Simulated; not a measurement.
# Scatterers in a linear Tc chain, part 4 of 7

Wanted: T(E), conductance and thermopower of the chain with each of a few defects.

DFT PBEsol, plane waves, PAW; relaxation of a chain's period (the session's first sound run).

So far, conductance of the junction (G₀): step 5 (transmission, spin none, defect CC set into the chain) 0.618. Also conductance of the lead as this run defines it (G₀): step 3 (the wire at its relaxed period) 6.00.

**7. Relaxation of the scattering region, spin collinear, defect CN placed at the side, top site**

This step: DFT PBEsol, plane waves, PAW; relaxation of a junction in a chain, ends held.

System of this step: linear Tc chain, CN placed at the side, top site. The cell holds 14 atoms: 12 Tc, 1 C and 1 N. Cell: a = 7.500 Å, b = 7.500 Å, c = 25.750 Å, α = 90.0°, β = 90.0°, γ = 90.0°. Regions: held atoms, 7 atoms (7 Tc); free atoms, 7 atoms (5 Tc, 1 C and 1 N). Vacuum lies along a and b. The structure's axis is c.

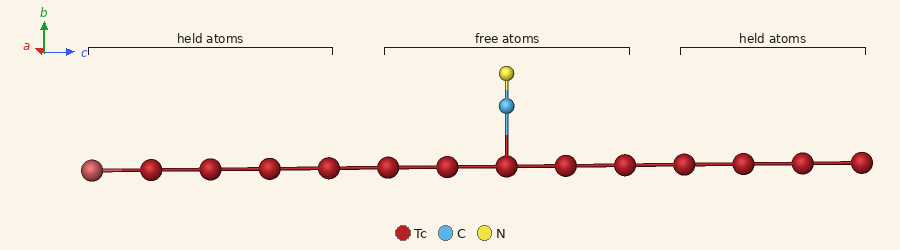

The cell of this step (technetium red, carbon blue, nitrogen yellow). Some periodic images of atoms are drawn too.

7 atoms at the defect are free to relax, while 7 stay where the perfect chain has them, so that the ends still repeat as a lead.

Input file input.yaml:

```yaml
crystal:
  lattice:
    - [7.5, 0.0, 0.0]
    - [0.0, 7.5, 0.0]
    - [0.0, 0.0, 25.7504896595]
  atoms:
    - { symbol: Tc, position: [0.5, 0.5, 0.0] }
    - { symbol: Tc, position: [0.5, 0.5, 0.083333333] }
    - { symbol: Tc, position: [0.5, 0.5, 0.166666667] }
    - { symbol: Tc, position: [0.5, 0.5, 0.25] }
    - { symbol: Tc, position: [0.5, 0.5, 0.333333333] }
    - { symbol: Tc, position: [0.5, 0.5, 0.416666667] }
    - { symbol: Tc, position: [0.5, 0.5, 0.5] }
    - { symbol: Tc, position: [0.5, 0.5, 0.583333333] }
    - { symbol: Tc, position: [0.5, 0.5, 0.666666667] }
    - { symbol: Tc, position: [0.5, 0.5, 0.75] }
    - { symbol: Tc, position: [0.5, 0.5, 0.833333333] }
    - { symbol: Tc, position: [0.5, 0.5, 0.916666667] }
    - { symbol: C, position: [0.5, 0.788413333, 0.5] }
    - { symbol: "N", position: [0.5, 0.944413333, 0.5], spin: 0.3 }
magnetization:
  spin_polarized: true
kpoints:
  mp_grid: { grid: [1, 1, 3] }
scf:
  occupations: { method: fermi_dirac, width: 0.05 }
hamiltonian:
  xc: pbesol
relax:
  constraints: [{ sites: [0, 1, 2, 3, 9, 10, 11] }]
  f_tol: 0.03
  max_steps: 40
```

Launch:

```bash
> dft run input.yaml --threads 4 --pin off --max-ram 8192MiB --backend cpu --events-out ev --progress --plain --runs-dir out
```

Numbers of over 12 decimals in the logs are rounded to 6 here.

The log of the run:

```text
[...]
Crystal: 14 atoms, lattice volume = 1448.465 Å³
Basis set: ecut = 500 eV, 36813 PW (Γ), exchange–correlation on 120×120×384 points (8 copies of the dense FFT grid, shifted against one another)
Bands: 114, of which v1, the nominal top of the filled ones, is band 95 counted from 1 (94 counted from 0)
Symmetry: 4 space group operations
[...]
k-points: 2 of 3
[...]
Starting moments: Σ|m| = 0.3 μB on 1 of 14 sites
[...]
SCF iter   1: F=—  HF=-64626.800092 eV  |F-HF|=—  |Δ(HF+E_count)|=         —  Δρ=1.90e-2 (↑1.84e-2 ↓1.90e-2)  dr2=3.97e1  dr2_m=2.57e-2  M=0.040 μB ∫|m|=0.137 μB  β_m=0.30  ethr=3.10e-3  ⟨swp⟩=6.0  Hψ=1809  notcnv=0
[...]
SCF iter  44: F=-64620.333901 eV  HF=-64620.333903 eV  |F-HF|=2.22e-6  |Δ(HF+E_count)|=   3.10e-6  Δρ=9.62e-6 (↑8.44e-6 ↓9.62e-6)  dr2=3.09e-6  dr2_m=7.93e-7  M=1.972 μB ∫|m|=14.186 μB  ethr=8.73e-11  ⟨swp⟩=1.0  Hψ=1693  notcnv=0
at 16 of the mixer's solves, the last at iteration 34, it left a direction of its history that read negative out of its fit and stepped the other way along it
SCF 1 converged in 44 iterations: F = -64620.333901 eV  dr2 = 3.09e-6
[...]
relax step   1: F+E_penalty+E_count = -64620.33390088 eV  Δ(F+E_penalty+E_count) = +0.000e0 eV  max|allowed force component| = 2.666e0 eV/Å  Δτ_max = 0.0000 Å  (44 SCF iters, dr2 threshold 2.25e-5 eV, accepted)
[...]
Starting moments: Σ|m| = 0.3 μB on 1 of 14 sites; this step starts from the density that it was given
[...]
SCF iter  13: F=-64620.651880 eV  HF=-64620.651886 eV  |F-HF|=5.93e-6  |Δ(HF+E_count)|=   1.11e-5  Δρ=1.44e-5 (↑1.44e-5 ↓1.21e-5)  dr2=1.26e-5  dr2_m=6.88e-7  M=2.095 μB ∫|m|=14.129 μB  ethr=2.69e-8  ⟨swp⟩=2.0  Hψ=1262  notcnv=0
SCF 2 converged in 13 iterations: F = -64620.651880 eV  dr2 = 1.26e-5
[...]
relax step   2: F+E_penalty+E_count = -64620.65187980 eV  Δ(F+E_penalty+E_count) = -3.180e-1 eV  max|allowed force component| = 8.543e-1 eV/Å  Δτ_max = 0.1660 Å  (13 SCF iters, dr2 threshold 1.00e-4 eV, accepted)
SCF iter   1: F=—  HF=-64620.687362 eV  |F-HF|=—  |Δ(HF+E_count)|=         —  Δρ=2.49e-3 (↑2.49e-3 ↓2.26e-3)  dr2=1.22e-1  dr2_m=3.35e-2  M=2.140 μB ∫|m|=14.061 μB  β_m=0.30  ethr=2.09e-3  ⟨swp⟩=4.2  Hψ=942  notcnv=0
[...]
SCF iter  10: F=-64620.717946 eV  HF=-64620.717951 eV  |F-HF|=4.56e-6  |Δ(HF+E_count)|=   5.67e-8  Δρ=1.21e-5 (↑5.05e-6 ↓1.21e-5)  dr2=6.16e-6  dr2_m=5.09e-7  M=2.109 μB ∫|m|=13.995 μB  ethr=2.41e-8  ⟨swp⟩=2.0  Hψ=1249  notcnv=0
SCF 3 converged in 10 iterations: F = -64620.717946 eV  dr2 = 6.16e-6
relax step   3: F+E_penalty+E_count = -64620.71794615 eV  Δ(F+E_penalty+E_count) = -6.607e-2 eV  max|allowed force component| = 7.242e-1 eV/Å  Δτ_max = 0.0808 Å  (10 SCF iters, dr2 threshold 4.56e-5 eV, accepted)
[... from here on, the SCF cycles and remarks between the steps are left out ...]
relax step   4: F+E_penalty+E_count = -64620.98132249 eV  Δ(F+E_penalty+E_count) = -2.634e-1 eV  max|allowed force component| = 1.407e0 eV/Å  Δτ_max = 0.1619 Å  (10 SCF iters, dr2 threshold 5.39e-5 eV, accepted)
relax step   5: F+E_penalty+E_count = -64621.40449158 eV  Δ(F+E_penalty+E_count) = -4.232e-1 eV  max|allowed force component| = 1.224e0 eV/Å  Δτ_max = 0.1902 Å  (8 SCF iters, dr2 threshold 1.00e-4 eV, accepted)
relax step   6: F+E_penalty+E_count = -64621.72485386 eV  Δ(F+E_penalty+E_count) = -3.204e-1 eV  max|allowed force component| = 6.395e-1 eV/Å  Δτ_max = 0.1910 Å  (10 SCF iters, dr2 threshold 1.00e-4 eV, accepted)
relax step   7: F+E_penalty+E_count = -64621.90629515 eV  Δ(F+E_penalty+E_count) = -1.814e-1 eV  max|allowed force component| = 7.608e-1 eV/Å  Δτ_max = 0.1927 Å  (10 SCF iters, dr2 threshold 1.00e-4 eV, accepted)
relax step   8: F+E_penalty+E_count = -64622.17444011 eV  Δ(F+E_penalty+E_count) = -2.681e-1 eV  max|allowed force component| = 1.235e0 eV/Å  Δτ_max = 0.1927 Å  (12 SCF iters, dr2 threshold 1.00e-4 eV, accepted)
relax step   9: F+E_penalty+E_count = -64622.06687263 eV  Δ(F+E_penalty+E_count) = +1.076e-1 eV  max|allowed force component| = 3.019e0 eV/Å  Δτ_max = 0.1948 Å  (11 SCF iters, dr2 threshold 1.00e-4 eV, rejected (line search))
relax step  10: F+E_penalty+E_count = -64622.30371549 eV  Δ(F+E_penalty+E_count) = -1.293e-1 eV  max|allowed force component| = 6.154e-1 eV/Å  Δτ_max = 0.0948 Å  (24 SCF iters, accepted)
relax step  11: F+E_penalty+E_count = -64622.35543643 eV  Δ(F+E_penalty+E_count) = -5.172e-2 eV  max|allowed force component| = 3.215e-1 eV/Å  Δτ_max = 0.0980 Å  (14 SCF iters, dr2 threshold 9.40e-5 eV, accepted)
relax step  12: F+E_penalty+E_count = -64622.49158867 eV  Δ(F+E_penalty+E_count) = -1.362e-1 eV  max|allowed force component| = 4.002e-1 eV/Å  Δτ_max = 0.1493 Å  (16 SCF iters, dr2 threshold 2.57e-5 eV, accepted)
relax step  13: F+E_penalty+E_count = -64622.73802117 eV  Δ(F+E_penalty+E_count) = -2.464e-1 eV  max|allowed force component| = 6.215e-1 eV/Å  Δτ_max = 0.1948 Å  (10 SCF iters, dr2 threshold 4.37e-5 eV, accepted)
relax step  14: F+E_penalty+E_count = -64622.97275482 eV  Δ(F+E_penalty+E_count) = -2.347e-1 eV  max|allowed force component| = 6.367e-1 eV/Å  Δτ_max = 0.1987 Å  (8 SCF iters, dr2 threshold 1.00e-4 eV, accepted)
relax step  15: F+E_penalty+E_count = -64623.08331579 eV  Δ(F+E_penalty+E_count) = -1.106e-1 eV  max|allowed force component| = 5.846e-1 eV/Å  Δτ_max = 0.1949 Å  (8 SCF iters, dr2 threshold 1.00e-4 eV, accepted)
relax step  16: F+E_penalty+E_count = -64623.16690507 eV  Δ(F+E_penalty+E_count) = -8.359e-2 eV  max|allowed force component| = 2.521e-1 eV/Å  Δτ_max = 0.2000 Å  (8 SCF iters, dr2 threshold 1.00e-4 eV, accepted)
relax step  17: F+E_penalty+E_count = -64623.20719767 eV  Δ(F+E_penalty+E_count) = -4.029e-2 eV  max|allowed force component| = 1.719e-1 eV/Å  Δτ_max = 0.1972 Å  (11 SCF iters, dr2 threshold 1.18e-5 eV, accepted)
relax step  18: F+E_penalty+E_count = -64623.22609963 eV  Δ(F+E_penalty+E_count) = -1.890e-2 eV  max|allowed force component| = 3.540e-1 eV/Å  Δτ_max = 0.2000 Å  (11 SCF iters, dr2 threshold 5.49e-6 eV, accepted)
relax step  19: F+E_penalty+E_count = -64623.23646092 eV  Δ(F+E_penalty+E_count) = -1.036e-2 eV  max|allowed force component| = 7.992e-2 eV/Å  Δτ_max = 0.1211 Å  (9 SCF iters, dr2 threshold 5.82e-5 eV, accepted)
SCF iter   1: F=—  HF=-64623.238156 eV  |F-HF|=—  |Δ(HF+E_count)|=         —  Δρ=1.10e-3 (↑1.06e-3 ↓1.10e-3)  dr2=7.87e-2  dr2_m=1.11e-3  M=3.267 μB ∫|m|=11.613 μB  β_m=0.30  ethr=5.00e-4  ⟨swp⟩=3.5  Hψ=868  notcnv=0  defer=1
[...]
SCF iter  12: F=-64623.236604 eV  HF=-64623.236604 eV  |F-HF|=1.73e-8  |Δ(HF+E_count)|=   2.94e-9  Δρ=5.36e-7 (↑3.30e-7 ↓5.36e-7)  dr2=1.90e-8  dr2_m=8.71e-10  M=3.205 μB ∫|m|=11.639 μB  ethr=5.29e-11  ⟨swp⟩=2.0  Hψ=1507  notcnv=0
SCF 20 converged in 12 iterations: F = -64623.236604 eV  dr2 = 1.90e-8
relax step  20: F+E_penalty+E_count = -64623.23660422 eV  Δ(F+E_penalty+E_count) = -1.433e-4 eV  max|allowed force component| = 8.408e-3 eV/Å  Δτ_max = 0.0263 Å  (12 SCF iters, accepted)
NSCF: frozen V_eff on 2 k-points
the band table was solved once a step of the walk had ended and its energy, with any forces and stress, was formed, with the checks that follow a solve (1951 applications of the Hamiltonian). They found nothing against the state; the energy, forces and stress were not computed again (output.eigenvalues in the input reference)
an SCF from ferrimagnetic starting moments (2.00, 2.00, -2.00, 1.58, -2.00, 0.00, 2.00, 0.00, -2.00, -1.58, 2.00, -2.00, 0.00, 0.30 Bohr magnetons, atom by atom) was not made, so that it is not known whether that order lies lower: the deck asks for what bars it, or types moments that do (magnetization.spin_polarized, in the input reference, names some of the keys), or the run goes by scf.lower_state_search: light, the default, which as a rule tries one only behind a close that has lost an order of both signs, or on which an open d or half-filled 4f shell of a PAW file has lost a moment that was set nearer to Hund's than to what is left; [rest of the remark cut]
SCF converged after 12 iterations
Magnetization: 3.2049 μB (96.1025 up, 92.8975 down)
Absolute magnetization: 11.6489 μB (∫|ρ↑−ρ↓|, with the PAW one-centre terms)
[...]
Per-site moments (μB) at R_I (Å): [(0.966497, 0.885173), (-0.531343, 0.885173), (-0.306932, 0.885173), (1.384684, 0.885173), (-0.406713, 0.828155), (0.029666, 0.828155), (0.451926, 0.792067), (0.029666, 0.828155), (-0.406713, 0.828155), (1.384684, 0.885173), (-0.306932, 0.885173), (-0.531343, 0.885173), (-0.00724393, 0.497668), (0.011595, 0.497668)]
Free energy (F): -64623.236604 eV
[...]
Internal energy: -64623.066117 eV  (E = F + TS)
E sigma→0 (E₀):  -64623.151361 eV
Entropy (-TS):   -0.170487 eV (-12.178 meV/atom)
Fermi energy:    -1.218941 eV
[...]
--- Forces (eV/Å), atoms counted from 1 ---
  atom   1  Tc     0.00000000     0.00306612     0.00000000
  atom   2  Tc    -0.00000000     0.00664406    -0.11936632
  atom   3  Tc    -0.00000000    -0.04676640     2.23277431
  atom   4  Tc     0.00000000     0.03496404    -0.47727953
  atom   5  Tc     0.00000000     0.00112696     0.00015160
  atom   6  Tc     0.00000000     0.00477182    -0.00445444
  atom   7  Tc     0.00000000    -0.00840830     0.00000000
  atom   8  Tc     0.00000000     0.00477182     0.00445444
  atom   9  Tc     0.00000000     0.00112696    -0.00015160
  atom  10  Tc     0.00000000     0.03496404     0.47727953
  atom  11  Tc    -0.00000000    -0.04676640    -2.23277431
  atom  12  Tc     0.00000000     0.00664406     0.11936632
  atom  13  C      0.00000000     0.00168594     0.00000000
  atom  14  N      0.00000000     0.00191662     0.00000000
  max |Σ_I F_I| component: 2.59e-4 eV/Å
--- Band table (eV) ---
  k-point 0 ↑: bands = [... 91 lower, -1.5565, -1.3555, -1.3125, -1.3123, -1.2356, -1.0301, -0.9806, -0.9636, ... 15 higher]
  k-point 1 ↑: bands = [... 91 lower, -1.5569, -1.4236, -1.3791, -1.3170, -1.3118, -1.2919, -1.0064, -0.8221, ... 15 higher]
  k-point 0 ↓: bands = [... 91 lower, -1.3648, -1.1505, -1.1301, -0.9138, -0.8901, -0.7579, -0.6657, -0.5759, ... 15 higher]
  k-point 1 ↓: bands = [... 91 lower, -1.3659, -1.2804, -1.2226, -1.0595, -0.8864, -0.7602, -0.5960, -0.5896, ... 15 higher]
--- Relaxed structure (20 steps of the walk, 19 accepted, 0 SCFs on fresh bases) ---
  F+E_penalty+E_count = -64623.23660422 eV   max|allowed force component| = 8.408e-3 eV/Å
  atoms:
    - { symbol: Tc, position: [0.5, 0.5, 0.0] }
    - { symbol: Tc, position: [0.5, 0.5, 0.083333333] }
    - { symbol: Tc, position: [0.5, 0.5, 0.166666667] }
    - { symbol: Tc, position: [0.5, 0.5, 0.25] }
    - { symbol: Tc, position: [0.5, 0.415909, 0.355048] }
    - { symbol: Tc, position: [0.5, 0.588902, 0.414546] }
    - { symbol: Tc, position: [0.5, 0.445630, 0.5] }
    - { symbol: Tc, position: [0.5, 0.588902, 0.585454] }
    - { symbol: Tc, position: [0.5, 0.415909, 0.644952] }
    - { symbol: Tc, position: [0.5, 0.5, 0.75] }
    - { symbol: Tc, position: [0.5, 0.5, 0.833333] }
    - { symbol: Tc, position: [0.5, 0.5, 0.916667] }
    - { symbol: C, position: [0.5, 0.701651, 0.5] }
    - { symbol: N, position: [0.5, 0.862514, 0.5] }
```

Elapsed: 4.5 min, on 4 threads of AMD EPYC 9R45, shared host; peak memory 4 GiB.

The steps of the relaxation:

```
step  energy less that of the first step (eV)  largest force component (eV/Å)
   1                                   0.0000                          2.6658
   2                                  -0.3180                          0.8543
   3                                  -0.3840                          0.7242
   4                                  -0.6474                          1.4071
   5                                  -1.0706                          1.2244
   6                                  -1.3910                          0.6395
   7                                  -1.5724                          0.7608
   8                                  -1.8405                          1.2350
   9                                  -1.7330                          3.0190
  10                                  -1.9698                          0.6154
  11                                  -2.0215                          0.3215
  12                                  -2.1577                          0.4002
  13                                  -2.4041                          0.6215
  14                                  -2.6389                          0.6367
  15                                  -2.7494                          0.5846
  16                                  -2.8330                          0.2521
  17                                  -2.8733                          0.1719
  18                                  -2.8922                          0.3540
  19                                  -2.9026                          0.0799
  20                                  -2.9027                          0.0084
```

Relaxation step 9 was tried and not accepted.

Forces are held to the 4 operations that the run works with; a distortion that breaks them can't arise in this run.

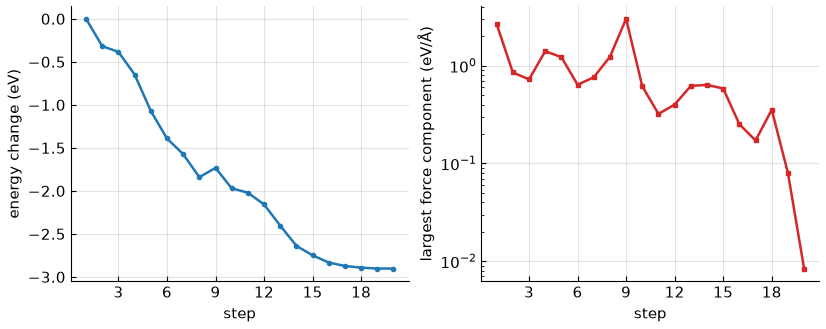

Energy and largest force along the relaxation.

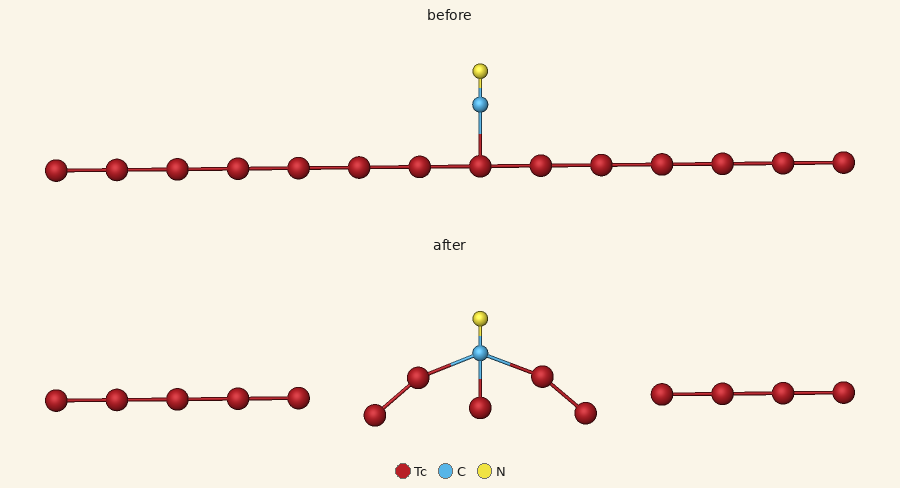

Before and after, at one scale.

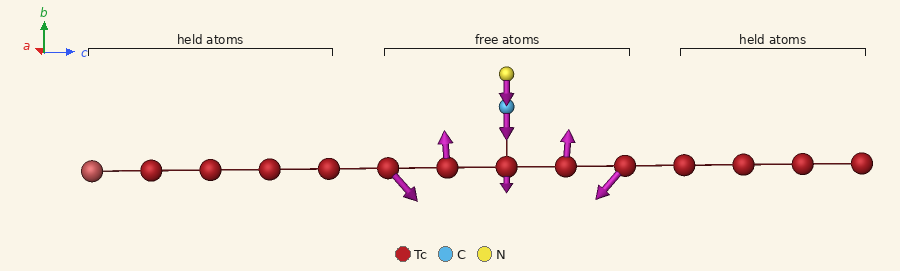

Displacements in the relaxation, exaggerated; the longest in the cell stands for 0.84 Å. Some periodic images of atoms are drawn too.

The atoms that moved most (Å):

```
atom     dx      dy      dz  length
 Tc9  0.000  -0.631  -0.559   0.843
 Tc5  0.000  -0.631   0.559   0.843
 Tc8  0.000   0.667   0.055   0.669
 Tc6  0.000   0.667  -0.055   0.669
 C13  0.000  -0.651   0.000   0.651
 N14  0.000  -0.614   0.000   0.614
 Tc7  0.000  -0.408   0.000   0.408
```

Final coordinates:

```
Tc C N
1.0
     7.50000    0.00000    0.00000
     0.00000    7.50000    0.00000
     0.00000    0.00000   25.75049
Tc C N
12 1 1
Direct
  0.50000 0.50000 0.00000
  0.50000 0.50000 0.08333
  0.50000 0.50000 0.16667
  0.50000 0.50000 0.25000
  0.50000 0.41591 0.35505
  0.50000 0.58890 0.41455
  0.50000 0.44563 0.50000
  0.50000 0.58890 0.58545
  0.50000 0.41591 0.64495
  0.50000 0.50000 0.75000
  0.50000 0.50000 0.83333
  0.50000 0.50000 0.91667
  0.50000 0.70165 0.50000
  0.50000 0.86251 0.50000
```

Numbers from this step:

| Item | Value |
| --- | --- |
| energy at zero smearing | -64623.1514 eV |
| total moment | 3.205 μB |
| absolute moment | 11.65 μB |

Site moment by atom:

```
atom  site moment (μB)
 Tc1              0.97
 Tc2             -0.53
 Tc3             -0.31
 Tc4              1.38
 Tc5             -0.41
 Tc6              0.03
 Tc7              0.45
 Tc8              0.03
 Tc9             -0.41
Tc10              1.38
Tc11             -0.31
Tc12             -0.53
 C13             -0.01
 N14              0.01
```

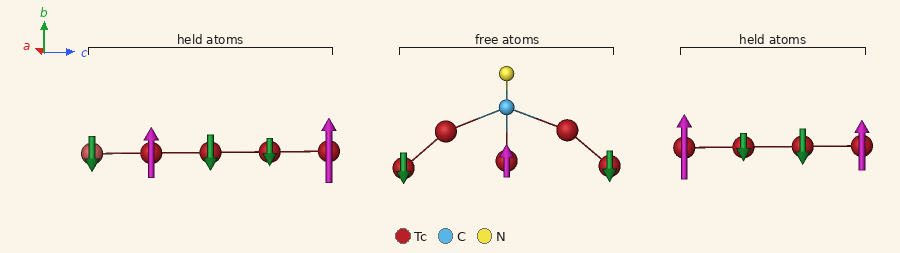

Site moment as arrows, the longest 1.38 μB. Up and down stand for the sign. Arrows give size and sign along the axis of quantisation, drawn up and down the page. Each arrow also spans its atom, so small moments look longer than they are. The two directions have two colours. Some periodic images of atoms are drawn too.

The largest force component on a free atom ends at 0.008 eV/Å, under the limit of 0.03. C ends nearest to N at 1.21 Å, Tc at 1.92 Å, Tc at 2.36 Å and Tc at 2.36 Å. 4 atoms of the wire itself, hydrogen apart, moved by over 0.45 Å, up to 0.84 Å.

(Continued in part 5 of 7.)

[Logs are printed without paths, hosts, clocks, repeated set-up lines and the standing remarks that a program may print on its own settings, such as how far it seeks lower states.]

[Hosts, paths, dates, database ids (printed as entryN), source tags and the programs' standing remarks are cut or masked in the printed files.]
